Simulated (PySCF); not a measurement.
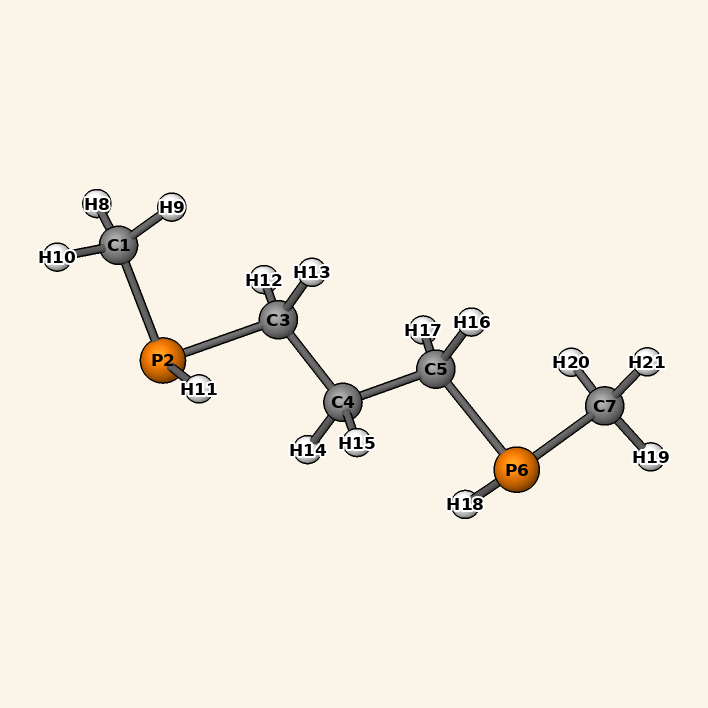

The questions are on isotropic NMR shieldings of the H atoms. The computed structure is the end point of a GFN2-xTB optimisation. No frequency run is at hand to confirm it as a minimum. Properties computed with GIAO PBE0/pcSseg-1 NMR shielding, non-relativistic, gas phase (PySCF 2.14.0).

Give the isotropic NMR shieldings of the H atoms atom by atom.

| atom | σ (ppm) |
| --- | --- |
| H8 | 30.70 |
| H9 | 30.28 |
| H10 | 30.60 |
| H11 | 28.57 |
| H12 | 30.29 |
| H13 | 29.92 |
| H14 | 30.23 |
| H15 | 30.23 |
| H16 | 30.29 |
| H17 | 29.92 |
| H18 | 28.57 |
| H19 | 30.60 |
| H20 | 30.28 |
| H21 | 30.70 |

The geometry is semi-empirical. Around P such bond lengths and angles can be off by a tenth of an ångström or more and by several degrees, and values that hang on the shape move with them.

The PBE0/pcSseg-1 NMR shielding run behind this (21 atoms in its input) took 28 s (wall time) on one thread of Arm Neoverse V2, with a peak memory of 0.85 GiB. The host was shared with other jobs.
